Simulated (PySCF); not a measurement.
**Single-point calculation of C4H6F8O3Ru (part 2 of 3)**

C4H6F8O3Ru, SMILES [OH2]->[Ru]12(<-[OH2])(<-[OH2])(<-[C](F)(F)=[C]->1(F)F)<-[C](F)(F)=[C]->2(F)F; NEVPT2/STO-6G, RHF, sfX2C (PySCF 2.14.0). The geometry comes from this level: GFN2-xTB.

Geometry of the input (Å):
```
Ru -0.0079  0.0804  -0.0322
O  0.1989  -1.9518  -0.9985
H  -0.5230  -2.5424  -0.7347
H  1.0250  -2.3850  -0.7353
O  -0.2124  2.1047  0.8439
H  -1.0485  2.5356  0.6162
H  0.5147  2.6968  0.6046
O  -0.0875  1.0663  -2.2199
H  -0.8221  0.6392  -2.6746
H  0.7233  0.7917  -2.6628
C  1.5213  -0.3360  1.1922
F  1.7849  -1.6612  1.3636
F  1.6184  0.3019  2.3689
C  1.9699  0.2867  -0.0214
F  2.7295  -0.4651  -0.8823
F  2.5199  1.5371  0.0573
C  -1.4432  -0.6279  1.1716
F  -1.6784  -0.0224  2.3462
F  -1.4466  -1.9791  1.3413
C  -1.9882  -0.1021  -0.0485
F  -2.7716  1.0177  0.0230
F  -2.5764  -0.9851  -0.9185
```

Figures and captions count atoms from 1; PySCF's output counts them from 0.

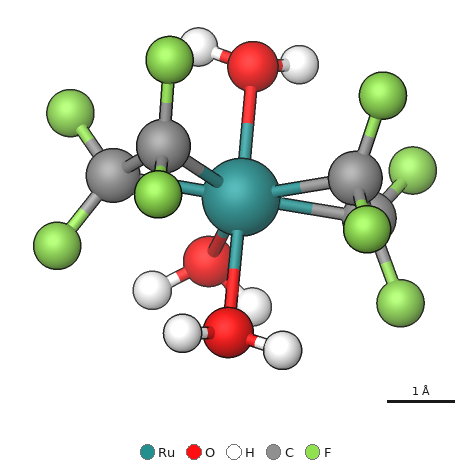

Figure 1. The input geometry (ball-and-stick view, seen at a tilt). Sticks mark near contacts.

Log, continued
```
12 F 2py         0.02434   0.01830  -0.00664   0.01844  -0.01258
12 F 2pz         0.00348   0.07324  -0.00926   0.05964  -0.01914
13 C 1s         -0.00287   0.00016   0.00008   0.00054  -0.00049
13 C 2s         -0.28877  -0.19598  -0.01721  -0.13658   0.11815
13 C 2px         0.58742   0.24783  -0.01812   0.22179  -0.19841
13 C 2py        -0.07499  -0.02215   0.00699  -0.03675   0.01989
13 C 2pz         0.28981   0.10852  -0.01846   0.13002  -0.08703
14 F 1s         -0.00021  -0.00021  -0.00007  -0.00014   0.00014
14 F 2s          0.01107   0.01486   0.00731   0.00975  -0.01062
14 F 2px        -0.12494  -0.09040  -0.01071  -0.06714   0.07140
14 F 2py         0.01113   0.03975   0.00810   0.02698  -0.02348
14 F 2pz        -0.05575   0.01744   0.01748  -0.00695  -0.00198
15 F 1s         -0.00021  -0.00020  -0.00007  -0.00014   0.00014
15 F 2s          0.01127   0.01344   0.00736   0.00919  -0.01029
15 F 2px        -0.12679  -0.07768  -0.00810  -0.06109   0.06542
15 F 2py         0.01459  -0.05011  -0.01929  -0.02056   0.02708
15 F 2pz        -0.05451  -0.02739   0.00440  -0.03131   0.02271
16 C 1s         -0.00029   0.00075  -0.00130   0.00074   0.00104
16 C 2s         -0.00532   0.08291  -0.26107  -0.19079  -0.16195
16 C 2px        -0.08441   0.11338  -0.57218  -0.32950  -0.33203
16 C 2py        -0.00634   0.02288  -0.11547  -0.07036  -0.05042
16 C 2pz        -0.00651  -0.01639   0.10007   0.06112   0.02042
17 F 1s          0.00000   0.00017  -0.00024  -0.00023  -0.00016
17 F 2s          0.00486  -0.01301   0.01824   0.01627   0.01352
17 F 2px         0.02902  -0.04299   0.15941   0.09019   0.09222
17 F 2py         0.00830   0.00170   0.02142  -0.00308  -0.00831
17 F 2pz        -0.00341   0.03129  -0.06152  -0.05943  -0.03929
18 F 1s         -0.00000   0.00017  -0.00025  -0.00022  -0.00014
18 F 2s          0.00566  -0.01268   0.01944   0.01592   0.01234
18 F 2px         0.02986  -0.03814   0.14459   0.07633   0.07872
18 F 2py         0.00492  -0.03246   0.07037   0.06383   0.05176
18 F 2pz        -0.00839   0.01217  -0.03662  -0.02090  -0.00508
19 C 1s          0.00041   0.00026  -0.00071  -0.00025  -0.00012
19 C 2s          0.03338  -0.01430   0.13657   0.07037   0.12412
19 C 2px        -0.02256  -0.04202   0.12030   0.12473   0.20494
19 C 2py        -0.00907  -0.01545   0.02425   0.05066   0.06271
19 C 2pz         0.01421   0.02558  -0.03224  -0.08381  -0.09182
20 F 1s          0.00007   0.00003   0.00017   0.00008   0.00017
20 F 2s         -0.00089  -0.00375  -0.01209  -0.00463  -0.01043
20 F 2px         0.02556   0.00818  -0.06717  -0.03616  -0.07409
20 F 2py         0.01199   0.00327   0.04474   0.00105   0.01272
20 F 2pz        -0.00882  -0.00859   0.01278   0.02016   0.02248
21 F 1s          0.00007   0.00003   0.00019   0.00008   0.00018
21 F 2s         -0.00104  -0.00326  -0.01338  -0.00513  -0.01092
21 F 2px         0.02581   0.00933  -0.06124  -0.03498  -0.07047
21 F 2py         0.00407   0.00567  -0.05000  -0.02252  -0.03758
21 F 2pz        -0.01192  -0.00686  -0.03401   0.00747  -0.00239
               #6
0 Ru 1s          0.00008
0 Ru 2s          0.00020
0 Ru 3s         -0.00034
0 Ru 4s          0.00194
0 Ru 5s         -0.24608
0 Ru 2px        -0.00023
0 Ru 2py        -0.00000
0 Ru 2pz        -0.00005
0 Ru 3px        -0.00082
0 Ru 3py         0.00001
0 Ru 3pz        -0.00017
0 Ru 4px         0.00426
0 Ru 4py         0.00125
0 Ru 4pz         0.00008
0 Ru 5px        -0.39581
0 Ru 5py         0.01876
0 Ru 5pz        -0.13822
0 Ru 3dxy        0.00079
0 Ru 3dyz       -0.00264
0 Ru 3dz^2      -0.00221
0 Ru 3dxz        0.00256
0 Ru 3dx2-y2     0.00881
0 Ru 4dxy       -0.10231
0 Ru 4dyz        0.35274
0 Ru 4dz^2       0.02082
0 Ru 4dxz       -0.10926
0 Ru 4dx2-y2    -0.65414
1 O 1s          -0.00020
1 O 2s          -0.00145
1 O 2px          0.00176
1 O 2py         -0.03796
1 O 2pz         -0.02073
2 H 1s          -0.00144
3 H 1s           0.01069
4 O 1s          -0.00024
4 O 2s          -0.00234
4 O 2px         -0.00566
4 O 2py          0.04665
4 O 2pz          0.02348
5 H 1s          -0.00134
6 H 1s           0.00840
7 O 1s          -0.00026
7 O 2s           0.03220
7 O 2px          0.00927
7 O 2py         -0.01704
7 O 2pz          0.02884
8 H 1s          -0.00136
9 H 1s          -0.00924
10 C 1s         -0.00170
10 C 2s          0.09079
10 C 2px        -0.14404
10 C 2py         0.00066
10 C 2pz        -0.02315
11 F 1s         -0.00009
11 F 2s          0.00055
11 F 2px         0.02535
11 F 2py        -0.01254
11 F 2pz        -0.00342
12 F 1s         -0.00006
12 F 2s         -0.00076
12 F 2px         0.02650
12 F 2py         0.01350
12 F 2pz         0.01173
13 C 1s         -0.00216
13 C 2s          0.15794
13 C 2px        -0.21438
13 C 2py         0.02904
13 C 2pz        -0.11058
14 F 1s         -0.00002
14 F 2s         -0.00361
14 F 2px         0.04603
14 F 2py        -0.02625
14 F 2pz         0.00646
15 F 1s         -0.00002
15 F 2s         -0.00374
15 F 2px         0.04244
15 F 2py         0.01916
15 F 2pz         0.02806
16 C 1s         -0.00029
16 C 2s          0.05637
16 C 2px         0.06695
16 C 2py         0.03008
16 C 2pz        -0.04759
17 F 1s         -0.00005
17 F 2s          0.00806
17 F 2px        -0.00567
17 F 2py        -0.00886
17 F 2pz        -0.00184
18 F 1s         -0.00005
18 F 2s          0.00797
18 F 2px        -0.00622
18 F 2py         0.00389
18 F 2pz         0.00594
19 C 1s          0.00021
19 C 2s          0.12933
19 C 2px         0.14592
19 C 2py         0.04680
19 C 2pz        -0.07191
20 F 1s          0.00012
20 F 2s         -0.00262
20 F 2px        -0.03619
20 F 2py         0.00363
20 F 2pz         0.01514
21 F 1s          0.00013
21 F 2s         -0.00302
21 F 2px        -0.03456
21 F 2py        -0.01958
21 F 2pz         0.00389
<CAS-nat-orb|mo-hf>  83     82      -0.56951943
<CAS-nat-orb|mo-hf>  83     85       0.49674519
<CAS-nat-orb|mo-hf>  84     83       0.53309423
<CAS-nat-orb|mo-hf>  84     84       0.74683610
<CAS-nat-orb|mo-hf>  85     83       0.71374977
<CAS-nat-orb|mo-hf>  85     84      -0.54315056
<CAS-nat-orb|mo-hf>  86     89      -0.97553702
<CAS-nat-orb|mo-hf>  87     86       0.69166047
<CAS-nat-orb|mo-hf>  87     87      -0.46095134
<CAS-nat-orb|mo-hf>  88     87       0.46564477
<CAS-nat-orb|mo-hf>  88     90       0.43833203
CASSCF energy = -5661.67783457245
CASCI E = -5661.67783457245  E(CI) = -7.22009424613043  S^2 = 0.0000000

******** <class 'pyscf.mrpt.nevpt2.NEVPT'> ********
NEVPT2 (3e+3e, 6o), ncore = 82, nvir = 20
root = 0
Natural occ [1.97655247 1.93218918 1.92847654 0.0795232  0.06597343 0.01728519]
Natural orbital (expansion on meta-Lowdin AOs) in CAS space
               #1        #2        #3        #4        #5
0 Ru 1s          0.00005  -0.00002   0.00002  -0.00000  -0.00004
0 Ru 2s          0.00021  -0.00009   0.00008  -0.00001  -0.00011
0 Ru 3s         -0.00096   0.00035  -0.00033   0.00000   0.00024
0 Ru 4s          0.02054  -0.00748   0.00917  -0.00023  -0.00089
0 Ru 5s         -0.19290   0.10329  -0.09351   0.00787   0.12418
0 Ru 2px        -0.00009  -0.00001   0.00001   0.00000  -0.00004
0 Ru 2py         0.00000  -0.00001   0.00001   0.00001  -0.00004
0 Ru 2pz        -0.00002   0.00002  -0.00001  -0.00001   0.00007
0 Ru 3px         0.00114   0.00002  -0.00022   0.00001  -0.00015
0 Ru 3py        -0.00002   0.00034  -0.00022   0.00002  -0.00023
0 Ru 3pz         0.00032  -0.00080   0.00047  -0.00005   0.00047
0 Ru 4px         0.13106   0.00119  -0.02704   0.00151   0.00192
0 Ru 4py        -0.00345   0.01772  -0.01214   0.00028  -0.00509
0 Ru 4pz         0.03772  -0.03814   0.02036  -0.00039   0.01057
0 Ru 5px        -0.08173  -0.04640  -0.05212  -0.01647  -0.07167
0 Ru 5py        -0.00729  -0.05006   0.02635   0.00931  -0.05844
0 Ru 5pz        -0.00450   0.10204  -0.07151  -0.02361   0.11576
0 Ru 3dxy        0.00028   0.00006  -0.00014  -0.00409  -0.00010
0 Ru 3dyz       -0.00114   0.00065  -0.00030   0.00056   0.00401
0 Ru 3dz^2       0.00043  -0.00071   0.00045   0.00101  -0.00537
0 Ru 3dxz        0.00001  -0.00016   0.00022   0.00845   0.00100
0 Ru 3dx2-y2     0.00117   0.00010  -0.00023  -0.00042   0.00268
0 Ru 4dxy       -0.06955  -0.20739  -0.21697   0.29362   0.00431
0 Ru 4dyz        0.09084  -0.21592   0.23703  -0.03826  -0.46589
0 Ru 4dz^2       0.08873   0.37066  -0.24212  -0.07587   0.55739
0 Ru 4dxz       -0.00111   0.39753   0.50901  -0.61235  -0.03998
0 Ru 4dx2-y2    -0.29656  -0.15957   0.14587   0.03125  -0.17574
1 O 1s          -0.00011   0.00008  -0.00007   0.00001   0.00008
1 O 2s           0.03587  -0.00987   0.00892   0.00021  -0.00448
1 O 2px         -0.00687   0.00210  -0.00314  -0.00121  -0.00139
1 O 2py          0.08297  -0.02406   0.02070   0.00321   0.00598
1 O 2pz          0.04720  -0.02836   0.02263   0.00150   0.01154
2 H 1s          -0.01362  -0.00020  -0.00163   0.00012  -0.00026
3 H 1s          -0.00626   0.00248  -0.00025  -0.00034   0.00192
4 O 1s          -0.00013   0.00011  -0.00009   0.00001   0.00010
4 O 2s           0.04173  -0.02029   0.01680   0.00048  -0.00041
4 O 2px          0.01118  -0.00064   0.00468  -0.00191   0.00058
4 O 2py         -0.08678   0.02739  -0.02290  -0.00388  -0.01104
4 O 2pz         -0.03777  -0.00486   0.00236  -0.00156   0.00291
5 H 1s          -0.01737   0.00763  -0.00518  -0.00046  -0.00258
6 H 1s          -0.00983   0.00807  -0.00714   0.00030  -0.00112
7 O 1s          -0.00011  -0.00009   0.00004   0.00004   0.00024
7 O 2s           0.02551  -0.00413   0.00508   0.00021  -0.04541
7 O 2px          0.00994   0.00682   0.00587  -0.00040  -0.00258
7 O 2py         -0.02007  -0.00628   0.00414  -0.00201   0.04748
7 O 2pz          0.03302   0.00946  -0.00492   0.00662  -0.08943
8 H 1s          -0.00627  -0.01414   0.00537   0.00530   0.01345
9 H 1s          -0.00688  -0.01048   0.01041  -0.00166   0.01057
10 C 1s         -0.00273   0.00104  -0.00021  -0.00085   0.00058
10 C 2s         -0.14537   0.25683   0.01624   0.20052  -0.10494
10 C 2px         0.42919  -0.52114  -0.08855  -0.38720   0.23590
10 C 2py        -0.00929   0.00414   0.00314   0.00702   0.00728
10 C 2pz         0.09836  -0.09927  -0.02530  -0.07898   0.02528
11 F 1s         -0.00010   0.00029  -0.00007   0.00021  -0.00007
11 F 2s          0.00418  -0.02206   0.00622  -0.01504   0.00449
11 F 2px        -0.08975   0.13898   0.00748   0.09819  -0.05848
11 F 2py        -0.02333  -0.05391   0.00967  -0.04478   0.01514
11 F 2pz        -0.02785   0.03569   0.00070   0.02366  -0.00359
12 F 1s         -0.00008   0.00028  -0.00008   0.00022  -0.00008
12 F 2s          0.00212  -0.02120   0.00688  -0.01508   0.00515
12 F 2px        -0.09759   0.14024   0.01119   0.09956  -0.06040
12 F 2py         0.02434   0.01830  -0.00664   0.01844  -0.01258
12 F 2pz         0.00348   0.07324  -0.00926   0.05964  -0.01914
13 C 1s         -0.00287   0.00016   0.00008   0.00054  -0.00049
13 C 2s         -0.28877  -0.19598  -0.01721  -0.13658   0.11815
13 C 2px         0.58742   0.24783  -0.01812   0.22179  -0.19841
13 C 2py        -0.07499  -0.02215   0.00699  -0.03675   0.01989
13 C 2pz         0.28981   0.10852  -0.01846   0.13002  -0.08703
14 F 1s         -0.00021  -0.00021  -0.00007  -0.00014   0.00014
14 F 2s          0.01107   0.01486   0.00731   0.00975  -0.01062
14 F 2px        -0.12494  -0.09040  -0.01071  -0.06714   0.07140
14 F 2py         0.01113   0.03975   0.00810   0.02698  -0.02348
14 F 2pz        -0.05575   0.01744   0.01748  -0.00695  -0.00198
15 F 1s         -0.00021  -0.00020  -0.00007  -0.00014   0.00014
15 F 2s          0.01127   0.01344   0.00736   0.00919  -0.01029
15 F 2px        -0.12679  -0.07768  -0.00810  -0.06109   0.06542
15 F 2py         0.01459  -0.05011  -0.01929  -0.02056   0.02708
15 F 2pz        -0.05451  -0.02739   0.00440  -0.03131   0.02271
16 C 1s         -0.00029   0.00075  -0.00130   0.00074   0.00104
16 C 2s         -0.00532   0.08291  -0.26107  -0.19079  -0.16195
16 C 2px        -0.08441   0.11338  -0.57218  -0.32950  -0.33203
16 C 2py        -0.00634   0.02288  -0.11547  -0.07036  -0.05042
16 C 2pz        -0.00651  -0.01639   0.10007   0.06112   0.02042
17 F 1s          0.00000   0.00017  -0.00024  -0.00023  -0.00016
17 F 2s          0.00486  -0.01301   0.01824   0.01627   0.01352
17 F 2px         0.02902  -0.04299   0.15941   0.09019   0.09222
17 F 2py         0.00830   0.00170   0.02142  -0.00308  -0.00831
17 F 2pz        -0.00341   0.03129  -0.06152  -0.05943  -0.03929
18 F 1s         -0.00000   0.00017  -0.00025  -0.00022  -0.00014
18 F 2s          0.00566  -0.01268   0.01944   0.01592   0.01234
18 F 2px         0.02986  -0.03814   0.14459   0.07633   0.07872
18 F 2py         0.00492  -0.03246   0.07037   0.06383   0.05176
18 F 2pz        -0.00839   0.01217  -0.03662  -0.02090  -0.00508
19 C 1s          0.00041   0.00026  -0.00071  -0.00025  -0.00012
19 C 2s          0.03338  -0.01430   0.13657   0.07037   0.12412
19 C 2px        -0.02256  -0.04202   0.12030   0.12473   0.20494
19 C 2py        -0.00907  -0.01545   0.02425   0.05066   0.06271
19 C 2pz         0.01421   0.02558  -0.03224  -0.08381  -0.09182
20 F 1s          0.00007   0.00003   0.00017   0.00008   0.00017
20 F 2s         -0.00089  -0.00375  -0.01209  -0.00463  -0.01043
20 F 2px         0.02556   0.00818  -0.06717  -0.03616  -0.07409
20 F 2py         0.01199   0.00327   0.04474   0.00105   0.01272
20 F 2pz        -0.00882  -0.00859   0.01278   0.02016   0.02248
21 F 1s          0.00007   0.00003   0.00019   0.00008   0.00018
21 F 2s         -0.00104  -0.00326  -0.01338  -0.00513  -0.01092
21 F 2px         0.02581   0.00933  -0.06124  -0.03498  -0.07047
21 F 2py         0.00407   0.00567  -0.05000  -0.02252  -0.03758
21 F 2pz        -0.01192  -0.00686  -0.03401   0.00747  -0.00239
               #6
0 Ru 1s          0.00008
0 Ru 2s          0.00020
0 Ru 3s         -0.00034
0 Ru 4s          0.00194
0 Ru 5s         -0.24608
0 Ru 2px        -0.00023
0 Ru 2py        -0.00000
0 Ru 2pz        -0.00005
0 Ru 3px        -0.00082
0 Ru 3py         0.00001
0 Ru 3pz        -0.00017
0 Ru 4px         0.00426
0 Ru 4py         0.00125
0 Ru 4pz         0.00008
0 Ru 5px        -0.39581
0 Ru 5py         0.01876
0 Ru 5pz        -0.13822
0 Ru 3dxy        0.00079
0 Ru 3dyz       -0.00264
0 Ru 3dz^2      -0.00221
0 Ru 3dxz        0.00256
0 Ru 3dx2-y2     0.00881
0 Ru 4dxy       -0.10231
0 Ru 4dyz        0.35274
0 Ru 4dz^2       0.02082
0 Ru 4dxz       -0.10926
0 Ru 4dx2-y2    -0.65414
1 O 1s          -0.00020
1 O 2s          -0.00145
1 O 2px          0.00176
1 O 2py         -0.03796
1 O 2pz         -0.02073
2 H 1s          -0.00144
3 H 1s           0.01069
4 O 1s          -0.00024
4 O 2s          -0.00234
4 O 2px         -0.00566
4 O 2py          0.04665
4 O 2pz          0.02348
5 H 1s          -0.00134
6 H 1s           0.00840
7 O 1s          -0.00026
7 O 2s           0.03220
7 O 2px          0.00927
7 O 2py         -0.01704
7 O 2pz          0.02884
8 H 1s          -0.00136
9 H 1s          -0.00924
10 C 1s         -0.00170
10 C 2s          0.09079
10 C 2px        -0.14404
10 C 2py         0.00066
10 C 2pz        -0.02315
11 F 1s         -0.00009
11 F 2s          0.00055
11 F 2px         0.02535
11 F 2py        -0.01254
11 F 2pz        -0.00342
12 F 1s         -0.00006
12 F 2s         -0.00076
12 F 2px         0.02650
12 F 2py         0.01350
12 F 2pz         0.01173
13 C 1s         -0.00216
13 C 2s          0.15794
13 C 2px        -0.21438
13 C 2py         0.02904
13 C 2pz        -0.11058
14 F 1s         -0.00002
14 F 2s         -0.00361
14 F 2px         0.04603
14 F 2py        -0.02625
14 F 2pz         0.00646
15 F 1s         -0.00002
15 F 2s         -0.00374
15 F 2px         0.04244
15 F 2py         0.01916
15 F 2pz         0.02806
16 C 1s         -0.00029
```

The PySCF run behind this (22 atoms in its input) took 73 s of wall time on 8 threads of AMD EPYC 7R43 (Zen 3). The host was shared, so the time is rough.
